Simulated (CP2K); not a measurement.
**C4H10S (isobutyl mercaptan) at MP2/6-31G(d) (spherical functions)**

What is the energy change on altering one bond length of C4H10S (isobutyl mercaptan) at MP2/6-31G* (spherical functions)? 

The calculation is run with CP2K 2026.2.

### 1 The system as given

C4H10S: 15 atoms, total charge 0, spin state singlet. SMILES: `CC(C)CS`. Geometry: relaxed at PBE0-D4/def2-TZVP. This is one conformer, not always the lowest.

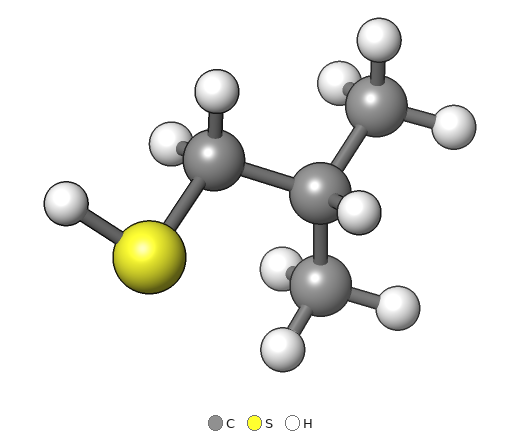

Viewed from a chosen angle; carbon grey, sulfur yellow, hydrogen white.

### 2 The energy at MP2/6-31G(d) (spherical functions)

Input file calc.inp:

```
&GLOBAL
   PROJECT_NAME calc
   RUN_TYPE ENERGY
   PRINT_LEVEL MEDIUM
&END
&FORCE_EVAL
   METHOD Quickstep
   &DFT
      BASIS_SET_FILE_NAME ./6_31gs.basis
      POTENTIAL_FILE_NAME POTENTIAL
      CHARGE 0
      MULTIPLICITY 1
      &QS
         METHOD GAPW
         EPS_DEFAULT 1.0E-10
      &END
      &MGRID
         CUTOFF 280
         REL_CUTOFF 50
         NGRIDS 4
      &END
      &POISSON
         PERIODIC NONE
         POISSON_SOLVER MULTIPOLE
      &END
      &SCF
         SCF_GUESS ATOMIC
         EPS_SCF 1.0E-06
         MAX_SCF 50
         &OT ON
            MINIMIZER DIIS
            PRECONDITIONER FULL_ALL
         &END
         &OUTER_SCF
            EPS_SCF 1.0E-06
            MAX_SCF 8
         &END
      &END
      &XC
         &XC_FUNCTIONAL NONE
         &END
         &HF
            FRACTION 1
            &SCREENING
               EPS_SCHWARZ 1.0E-10
               SCREEN_ON_INITIAL_P F
            &END
            &INTERACTION_POTENTIAL
               POTENTIAL_TYPE COULOMB
            &END
            &MEMORY
               MAX_MEMORY 1050
            &END
         &END
         &WF_CORRELATION
            &MP2
               METHOD DIRECT_CANONICAL
            &END
            MEMORY 900
         &END
      &END
      &PRINT
         &MOMENTS
            PERIODIC F
            REFERENCE COM
            MAX_MOMENT 1
         &END
         &MO_CUBES
            NLUMO 5
            NHOMO -1
            WRITE_CUBE F
         &END
         &LOWDIN ON
         &END
         &HIRSHFELD OFF
         &END
      &END
   &END
   &SUBSYS
      &CELL
         ABC [angstrom] 11 11.7 10.3
         PERIODIC NONE
      &END
      &COORD
         UNIT bohr
         C     -1.9955508    -1.2746203     1.6591795
         C      0.4389834    -0.0428968     0.7515441
         C      2.3884248    -2.0320225     0.0300466
         C     -0.0041574     1.7168162    -1.4838130
         S     -2.0378807     4.3363545    -0.5837364
         H     -3.3996173     0.1220763     2.2372468
         H     -2.8332664    -2.4209281     0.1545796
         H     -1.6304557    -2.5144696     3.2690372
         H      1.2150939     1.0966081     2.2999857
         H      4.1715704    -1.1710633    -0.5567133
         H      1.7016984    -3.2000622    -1.5327569
         H      2.7816769    -3.2866117     1.6217630
         H      1.7973185     2.4778089    -2.1393589
         H     -0.8792896     0.6699079    -3.0358450
         H     -1.8538213     5.6173999    -2.7635355
      &END
      &TOPOLOGY
         &CENTER_COORDINATES
         &END
      &END
      &KIND C
         BASIS_SET 6-31Gs
         POTENTIAL ALL
         LEBEDEV_GRID 194
         RADIAL_GRID 100
      &END
      &KIND S
         BASIS_SET 6-31Gs
         POTENTIAL ALL
         LEBEDEV_GRID 194
         RADIAL_GRID 100
      &END
      &KIND H
         BASIS_SET 6-31Gs
         POTENTIAL ALL
         LEBEDEV_GRID 194
         RADIAL_GRID 100
      &END
   &END
&END
```

Launch:

```bash
$ OMP_NUM_THREADS=1 cp2k.psmp -i calc.inp -o calc.out
```

The program printed:

```text
CP2K| version string:                                       CP2K version 2026.2
[...]
 GLOBAL| Method name                                                        CP2K
[...]
 GLOBAL| Run type                                                         ENERGY
[...]
 DFT| Spin restricted Kohn-Sham (RKS) calculation                            RKS
 DFT| Multiplicity                                                             1
[...]
 DFT| Charge                                                                   0
[...]
 QS| Method:                                                                GAPW
[...]
 QS| Density cutoff [a.u.]:                                                140.0
[...]
 QS| Relative density cutoff [a.u.]:                                        25.0
[...]
                             - Atoms:                                         15
[...]
                             - Spherical basis functions:                     94
[...]
 Number of electrons:                                                         50
[...]
     1 OT DIIS     0.15E+00    4.3     0.30478447      -528.1359301479 -5.28E+02
[...]
     8 OT DIIS     0.15E+00    0.5     0.00000056      -554.7993776772 -1.08E-09
  *** SCF run converged in     8 steps ***
[...]
  Overlap energy of the core charge distribution:               0.00000776356592
  Self energy of the core charge distribution:               -302.49921819373878
  Core Hamiltonian energy:                                   -252.59648047195094
  Hartree energy:                                              89.48218991922066
  Exchange-correlation energy:                                  0.00000000000000
  Hartree-Fock Exchange energy:                               -49.40181269301855
[...]
                     Mulliken Population Analysis
 #  Atom  Element  Kind  Atomic population                           Net charge
       1     C        1          6.491133                             -0.491133
       2     C        1          6.177374                             -0.177374
       3     C        1          6.482806                             -0.482806
       4     C        1          6.458340                             -0.458340
       5     S        2         16.062732                             -0.062732
       6     H        3          0.809132                              0.190868
       7     H        3          0.840537                              0.159463
       8     H        3          0.832829                              0.167171
       9     H        3          0.820532                              0.179468
      10     H        3          0.833408                              0.166592
      11     H        3          0.838974                              0.161026
      12     H        3          0.828076                              0.171924
[...]
  Dipole moment [Debye]
    X=  0.1100791E+01 Y= -0.9680530E+00 Z= -0.9898930E+00  Total=      1.7688290
[...]
 WARNING : did not converge in ot_eigensolver
 number of iterations          299  exceeded maximum
 current gradient / target gradient   3.9419244835046364E-005  /    1.0000000000000001E-005
[...]
 HOMO - LUMO gap [eV] :   14.379330
[...]
 ENERGY| Total FORCE_EVAL ( QS ) energy [hartree]           -555.460531879454493
[...]
```

It took 38 s on 1 thread of Arm Neoverse V2, shared host; peak memory 0.71 GiB.

### 3 The distorted shape at the same level

Input file calc.inp:

```
&GLOBAL
   PROJECT calc
   RUN_TYPE ENERGY
   PRINT_LEVEL MEDIUM
&END GLOBAL

&FORCE_EVAL
   METHOD QUICKSTEP
   &DFT
      BASIS_SET_FILE_NAME ./6_31gs.basis
      POTENTIAL_FILE_NAME POTENTIAL
      # Quickstep
      &QS
         METHOD GAPW
         EPS_DEFAULT 1.0E-10
      &END QS
      # real-space grids
      &MGRID
         CUTOFF 280
         REL_CUTOFF 50
         NGRIDS 4
      &END MGRID
      &POISSON
         PERIODIC NONE
         POISSON_SOLVER MULTIPOLE
      &END POISSON
      # SCF settings
      &SCF
         SCF_GUESS ATOMIC
         EPS_SCF 1.0E-07
         MAX_SCF 150
         ADDED_MOS 10
         &DIAGONALIZATION
            ALGORITHM STANDARD
         &END DIAGONALIZATION
         &MIXING
            METHOD DIRECT_P_MIXING
            ALPHA 0.4
         &END MIXING
      &END SCF
      # functional
      &XC
         &XC_FUNCTIONAL NONE
         &END XC_FUNCTIONAL
         &HF
            FRACTION 1
            &SCREENING
               EPS_SCHWARZ 1.0E-10
            &END SCREENING
            &MEMORY
               MAX_MEMORY 1050
            &END MEMORY
         &END HF
         &WF_CORRELATION
            &MP2
               METHOD DIRECT_CANONICAL
            &END MP2
            MEMORY 900
         &END WF_CORRELATION
      &END XC
      # extra output
      &PRINT
         &MOMENTS
            PERIODIC F
            REFERENCE COM
            MAX_MOMENT 1
         &END MOMENTS
         &MO ON
            ENERGIES T
            OCCUPATION_NUMBERS T
            NDIGITS 6
            &EACH
               QS_SCF 0
            &END EACH
            ADD_LAST NUMERIC
         &END MO
         &LOWDIN ON
         &END LOWDIN
         &HIRSHFELD OFF
         &END HIRSHFELD
         &MO_MOLDEN ON
            NDIGITS 8
         &END MO_MOLDEN
      &END PRINT
   &END DFT
   &SUBSYS
      &CELL
         ABC 11 11.7 10.3
         PERIODIC NONE
      &END CELL
      &COORD
         C     -1.117604    -0.764949     0.755092
         C      0.170696    -0.113149     0.274792
         C      1.202296    -1.165749    -0.107008
         C     -0.063804     0.818051    -0.908108
         S     -1.140004     2.204251    -0.431808
         H     -1.860604    -0.025849     1.060992
         H     -1.560904    -1.371549    -0.041108
         H     -0.924404    -1.421049     1.606992
         H      0.643000     0.580300     1.217100
         H      2.145896    -0.710149    -0.417508
         H      0.838896    -1.783849    -0.934008
         H      1.410396    -1.829649     0.735292
         H      0.889496     1.220751    -1.255008
         H     -0.526904     0.264051    -1.729408
         H     -1.042604     2.882151    -1.585308
      &END COORD
      &TOPOLOGY
         &CENTER_COORDINATES
         &END CENTER_COORDINATES
      &END TOPOLOGY
      &KIND C
         BASIS_SET 6-31Gs
         POTENTIAL ALL
         LEBEDEV_GRID 194
         RADIAL_GRID 100
      &END KIND
      &KIND S
         BASIS_SET 6-31Gs
         POTENTIAL ALL
         LEBEDEV_GRID 194
         RADIAL_GRID 100
      &END KIND
      &KIND H
         BASIS_SET 6-31Gs
         POTENTIAL ALL
         LEBEDEV_GRID 194
         RADIAL_GRID 100
      &END KIND
   &END SUBSYS
&END FORCE_EVAL
```

Launch:

```bash
$ OMP_NUM_THREADS=1 cp2k.psmp -i calc.inp -o calc.out
```

The program printed, shortened:

```text
CP2K| version string:                                       CP2K version 2026.2
[...]
 GLOBAL| Method name                                                        CP2K
[...]
 GLOBAL| Run type                                                         ENERGY
[...]
 DFT| Spin restricted Kohn-Sham (RKS) calculation                            RKS
 DFT| Multiplicity                                                             1
[...]
 DFT| Charge                                                                   0
[...]
 QS| Method:                                                                GAPW
[...]
 QS| Density cutoff [a.u.]:                                                140.0
[...]
 QS| Relative density cutoff [a.u.]:                                        25.0
[...]
                             - Atoms:                                         15
[...]
                             - Spherical basis functions:                     94
[...]
 Number of electrons:                                                         50
[...]
     1 P_Mix/Diag. 0.40E+00    4.3     0.39807226      -556.4360905647 -5.56E+02
[...]
    16 DIIS/Diag.  0.12E-06    0.4     0.00000008      -554.7852864838  1.14E-13
  *** SCF run converged in    16 steps ***
[...]
  Overlap energy of the core charge distribution:               0.00000704173188
  Self energy of the core charge distribution:               -302.49921819373878
  Core Hamiltonian energy:                                   -252.74875399599597
  Hartree energy:                                              89.60871141714735
  Exchange-correlation energy:                                  0.00000000000000
  Hartree-Fock Exchange energy:                               -49.34258542210555
[...]
                     Mulliken Population Analysis
 #  Atom  Element  Kind  Atomic population                           Net charge
       1     C        1          6.484624                             -0.484624
       2     C        1          6.166797                             -0.166797
       3     C        1          6.476281                             -0.476281
       4     C        1          6.450813                             -0.450813
[...]
  Dipole moment [Debye]
    X=  0.1025499E+01 Y= -0.1068471E+01 Z= -0.1123004E+01  Total=      1.8586062
[...]
 ENERGY| Total FORCE_EVAL ( QS ) energy [hartree]           -555.448649622857488
[...]
```

Run time: 18 s. Hardware: 1 thread of Arm Neoverse V2, shared host; peak memory 0.71 GiB.

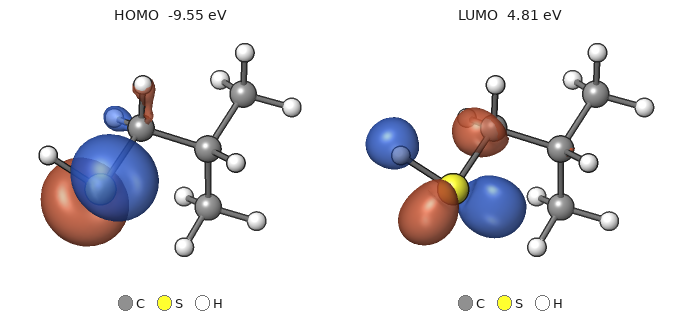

Frontier orbitals of this run, surfaces at ±0.2 Å^-3/2.

### 4 What came out

At MP2/6-31G* (spherical functions):

| quantity | value |
| --- | --- |
| first shape: total energy | -555.46053 Eh |
| first shape: dipole moment (of the density that the program reports) | 1.77 D |
| first shape: HOMO energy (Hartree–Fock orbitals) | -9.55 eV |
| first shape: LUMO energy (Hartree–Fock orbitals) | 4.83 eV |
| first shape: HOMO–LUMO gap (Hartree–Fock orbitals) | 14.38 eV |
| first shape: correlation energy | -661.2 mEh |
| distorted shape: total energy | -555.44865 Eh |
| distorted shape: dipole moment (of the density that the program reports) | 1.86 D |
| distorted shape: HOMO energy (Hartree–Fock orbitals) | -9.55 eV |
| distorted shape: LUMO energy (Hartree–Fock orbitals) | 4.81 eV |
| distorted shape: HOMO–LUMO gap (Hartree–Fock orbitals) | 14.36 eV |
| distorted shape: correlation energy | -663.4 mEh |
| energy change with the C2–H9 bond stretched from 1.097 to 1.262 Å | 0.323 eV |

What this shows: With the C2–H9 bond stretched from 1.097 to 1.262 Å the energy rises by 0.32 eV (31.2 kJ/mol). The first shape isn't relaxed at this level, so the change isn't measured from a minimum.
